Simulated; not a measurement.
# Quasiparticle gap of MoSSe/MoSSe (bilayer of trigonal-prismatic sheets), part 2 of 2

How far does one-shot GW move the PBE gap of MoSSe/MoSSe (bilayer of trigonal-prismatic sheets)?

PBE, then G0W0 on it, plane waves, PAW. Known limits of the many-body steps: not at the basis limit; coarse mesh for a sheet; no spin-orbit coupling.

So far. Step 2 (The PBE band structure): The gap is indirect, with the least direct gap 0.74 eV higher. Step 3 (The quasiparticle correction): The gap on the mesh goes from 0.83 eV to 1.29 eV, a correction of +0.45 eV. Between the two edge states, bare exchange in place of the xc potential would open the gap by 4.81 eV, and correlation takes back 4.36 eV.

## 3. The quasiparticle correction (continued)

Level of this step: G0W0 on PBE, plane waves, PAW; PAW set soft_1.

Limits: finite bands, cutoff and mesh; coarse mesh for a sheet; no spin-orbit coupling. v1 is the top filled band, c1 the lowest empty one. The levels before and after the correction (eV, zero at the valence-band top of each column):

```csv
,conduction bottom,valence top
Kohn-Sham,0.83,0.00
G0W0,1.29,0.00
```

```csv
,level,occupation,energy (eV)
Kohn-Sham,Γ v2,2,-1.162
Kohn-Sham,Γ v1,2,0.000
Kohn-Sham,Γ c1-c2,0,2.023
Kohn-Sham,(0.167 0.167 0) v2,2,-1.419
Kohn-Sham,(0.167 0.167 0) v1,2,-1.317
Kohn-Sham,(0.167 0.167 0) c1,0,0.833
Kohn-Sham,(0.167 0.167 0) c2,0,1.093
G0W0,Γ v2,2,-1.203
G0W0,Γ v1,2,0.000
G0W0,Γ c1-c2,0,2.572
G0W0,(0.167 0.167 0) v2,2,-1.477
G0W0,(0.167 0.167 0) v1,2,-1.378
G0W0,(0.167 0.167 0) c1,0,1.286
G0W0,(0.167 0.167 0) c2,0,1.605
```

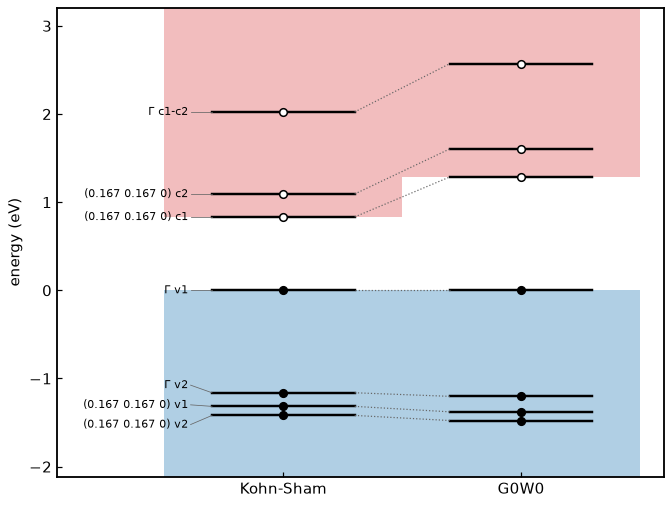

Levels before and after the correction. Shaded: valence and conduction bands. Filled marks are occupied levels, open marks empty ones.

How the two edges are built up, in eV (the quasiparticle level is the starting level plus Σx plus Σc less Vxc):

```csv
run,edge,start,Σx,Σc,Vxc,Z,QP
G0W0,valence top,-4.49,-19.33,0.77,-18.62,0.73,-4.42
G0W0,conduction bottom,-3.65,-13.48,-3.59,-17.58,0.73,-3.14
```

## 4. What spin-orbit coupling does to the gap

The many-body steps leave out spin-orbit coupling, so its effect is taken from a two-component run, with twice the bands.

This step: DFT, PBE with spin-orbit coupling, plane waves, PAW; PAW set soft_1.

File input.yaml:

```yaml
crystal:
  lattice:
    - [3.216814335, 0.0, 0.0]
    - [-1.6084071675, 2.7858429333, 0.0]
    - [0.0, 0.0, 41.9]
  atoms:
    - { symbol: Mo, position: [0.3333333333, 0.6666666667, 0.4295012401] }
    - { symbol: S, position: [0.6666666667, 0.3333333333, 0.4660014567] }
    - { symbol: Se, position: [0.6666666667, 0.3333333333, 0.388706206] }
    - { symbol: Mo, position: [0.6666666667, 0.3333333333, 0.5705244243] }
    - { symbol: S, position: [0.0, 0.0, 0.5339944824] }
    - { symbol: Se, position: [0.0, 0.0, 0.611293794] }
  periodic: [true, true, false]
kpoints:
  mp_grid: { grid: [9, 9, 1] }
  band_path:
    path:
      - [0.0, 0.0, 0.0]
      - [0.5, 0.0, 0.0]
      - [0.3333333333, 0.3333333333, 0.0]
      - [0.1666666667, 0.1666666667, 0.0]
    npoints: 1
hamiltonian:
  xc: pbe
  pseudopotentials: { kind: paw_fr, paw: { folder: soft_1 } }
scf:
  occupations: { method: fermi_dirac, width: 0.02 }
  n_extra_bands: 12
magnetization:
  noncollinear: true
  spin_orbit: true
output:
  eigenvalues: true
```

Run with:

```sh
> dft run input.yaml --threads 4 --pin off --max-ram 17510MiB --backend cpu --events-out ev --progress --plain --runs-dir out
```

Numbers of over 12 decimals in the logs are rounded to 6 here.

Log:

```text
[...]
non-collinear run that drives no moment, with spin-orbit: no starting moment large enough to seed its density (crystal.atoms[].spin), no starting occupations that ask for one, no magnetisation constraint and no magnetic field, so the semilocal B_xc is pinned to zero
Crystal: 6 atoms, lattice volume = 375.489 Å³
Basis set: ecut = 420 eV, 7461 PW (Γ)
Bands: 84, of which v1, the nominal top of the filled ones, is band 72 counted from 1 (71 counted from 0)
Symmetry: 6 space group operations + 6 with time reversal
[...]
k-points: 12 of 81 (time reversal used)
Projection manifold: j_resolved (fully-relativistic pseudo-atomic orbitals)
[...]
SCF iter   1: F=—  HF=-22664.097910 eV  |F-HF|=—  |Δ(HF+E_count)|=         —  Δρ=4.31e-2  dr2=1.09e1  dr2_m=0.00e0 (ungated)  ethr=3.10e-3  |M|=0.00e0 ∫|m|=0.00e0 μB  |m|>n=0.0e0 m-floor=0.0e0 τ_xc=0.0e0  β_m=0.30  ⟨swp⟩=12.2  Hψ=6644  notcnv=0
[...]
spin=Noncollinear: Resta preconditioning applied to the charge; magnetization (m_x, m_y, m_z) channels mix plain (no charge-response kernel on spin).
SCF iter   2: F=—  HF=-22662.056197 eV  |F-HF|=—  |Δ(HF+E_count)|=    2.04e0  Δρ=1.63e-2  dr2=1.52e0  dr2_m=0.00e0 (ungated)  ethr=3.10e-3  |M|=0.00e0 ∫|m|=0.00e0 μB  |m|>n=0.0e0 m-floor=0.0e0 τ_xc=0.0e0  β_m=0.32  ⟨swp⟩=4.0  Hψ=2138  notcnv=0  defer=74
[...]
SCF iter  12: F=-22661.662877 eV  HF=-22661.662877 eV  |F-HF|=3.01e-8  |Δ(HF+E_count)|=   7.17e-8  Δρ=4.15e-6  dr2=6.49e-8  dr2_m=0.00e0 (ungated)  ethr=1.39e-10  |M|=0.00e0 ∫|m|=0.00e0 μB  |m|>n=0.0e0 m-floor=0.0e0 τ_xc=0.0e0  ⟨swp⟩=16.1  Hψ=5822  notcnv=0
SCF 1 converged in 12 iterations: F = -22661.662877 eV  dr2 = 6.49e-8
[...]
SCF converged after 12 iterations
Magnetization: |M| = 0.0000 μB,  M = (+0.0000, +0.0000, +0.0000) μB
Absolute magnetization: 0.0000 μB (∫|m|)
  site 0: m = (+0.0000, +0.0000, +0.0000) μB, |m| = 0.0000 μB  (R = 0.99 Å)
  site 1: m = (+0.0000, +0.0000, +0.0000) μB, |m| = 0.0000 μB  (R = 0.99 Å)
  site 2: m = (+0.0000, +0.0000, +0.0000) μB, |m| = 0.0000 μB  (R = 1.04 Å)
  site 3: m = (+0.0000, +0.0000, +0.0000) μB, |m| = 0.0000 μB  (R = 0.99 Å)
  site 4: m = (+0.0000, +0.0000, +0.0000) μB, |m| = 0.0000 μB  (R = 0.99 Å)
  site 5: m = (+0.0000, +0.0000, +0.0000) μB, |m| = 0.0000 μB  (R = 1.04 Å)
Free energy (F): -22661.662877 eV
[...]
Internal energy: -22661.662877 eV  (E = F + TS)
E sigma→0 (E₀):  -22661.662877 eV
Fermi energy:    -4.064907 eV
[...]
--- Band table (eV; the first three rows and the last of 12) ---
  k-point 0: bands = [... 68 lower, -5.6320, -5.6320, -4.4795, -4.4795, -2.5029, -2.5029, -2.4286, -2.4286, ... 8 higher]
  k-point 1: bands = [... 68 lower, -5.6483, -5.6435, -4.8164, -4.8126, -2.7716, -2.7559, -2.6892, -2.6775, ... 8 higher]
  k-point 2: bands = [... 68 lower, -5.9136, -5.9022, -5.6179, -5.6049, -3.3958, -3.3844, -3.1634, -3.1533, ... 8 higher]
  k-point 11: bands = [... 68 lower, -5.3687, -5.2719, -5.2014, -5.1045, -3.6241, -3.6107, -3.5365, -3.5231, ... 8 higher]
```

The job ended after 51 s (4 threads of Intel Xeon Platinum 8375C at 2.90GHz (Ice Lake), shared host; peak memory 2.6 GiB; 3.2 min of CPU time).

This step gave:

```
gap                             : 0.8221 eV
valence top at                  : Γ
conduction bottom at            : k = (0.167, 0.167, 0.000)
least direct gap                : 1.480 eV
cell height                     : 41.90 Å
thickness between outer atoms   : 9.326 Å
ionisation potential (top face) : 4.433 eV
electron affinity (top face)    : 3.611 eV
```

The gap stands −0.01 eV against PBE.

With spin-orbit coupling the PBE gap goes from 0.831 eV to 0.822 eV, a change of −0.009 eV, read at the same corners and edge points and on the mesh. Added to the G0W0 gap, 1.286 eV, it gives 1.277 eV.

## 5. Outcome

| Quantity | Value |
| --- | --- |
| PBE gap | 0.83 eV, indirect |
| G0W0 gap on the mesh | 1.29 eV, from k = Γ to k = (0.167, 0.167, 0.000) |
| with the spin-orbit change | 1.28 eV |
| GW settings | 6×6×1 mesh, 553 empty bands, screening to 75 eV, PAW set soft_1 files |
| known limits | not at the basis limit; coarse mesh for a sheet |

In words: The correction moves the gap on the mesh from 0.83 eV to 1.29 eV (+0.45 eV): the valence edge shifts by +0.06 eV and the conduction edge by +0.52 eV on the run's own scale; in a sheet such absolute shifts are far from their band limit. Z is 0.73 and 0.73 at the edges, as usual for well-defined quasiparticles. The GW step took 9.6 min, about 31 times the 19 s of the PBE step. The run is at finite bands, cutoff and mesh; with a second rung (259 bands and 41 eV gave 1.22 eV, 589 bands and 75 eV 1.29 eV), a line in one over the bands estimates the limit at 1.34 eV on this mesh. The mesh in the plane is coarse for a sheet; gap and any exciton binding can still move on denser ones.

[Paths, hosts, dates, memory and timing lines, banners, echoed tables and standing remarks are left out of the program output.]

[Logs are printed without paths, hosts, clocks, repeated set-up lines and the standing remarks that a program may print on its own settings, such as how far it seeks lower states.]

[Runs of the session that timed out or met a known fault of the program may be left out.]

[Cells called generated may have been cut or substituted from an entry of the Crystallography Open Database or the Materials Project.]

[Hosts, paths, dates, database ids (printed as entryN), source tags and the programs' standing remarks are cut or masked in the printed files.]
